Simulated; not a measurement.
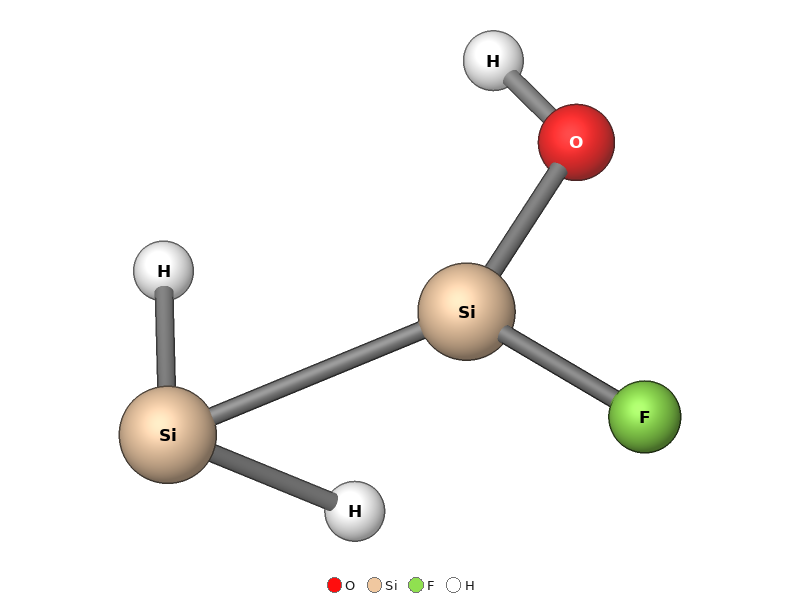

Computed geometry: PBE0-D4/def2-TZVP optimisation. No frequency run is at hand to confirm it as a minimum. Properties computed with RKS PBE0-D4/def2-TZVPP.

Computed properties:

The species is FH3OSi2.
- HOMO energy (Kohn–Sham orbital): −7.41 eV
- LUMO energy (Kohn–Sham orbital): −1.14 eV
- HOMO–LUMO gap: 6.27 eV
- dispersion correction: −13.5 kJ/mol

The PBE0-D4/def2-TZVPP run behind this (7 atoms in its input) needed 2.7 s of wall time on 2 threads of Arm Neoverse V2. The host was shared, so the time is rough. The program was a development build.
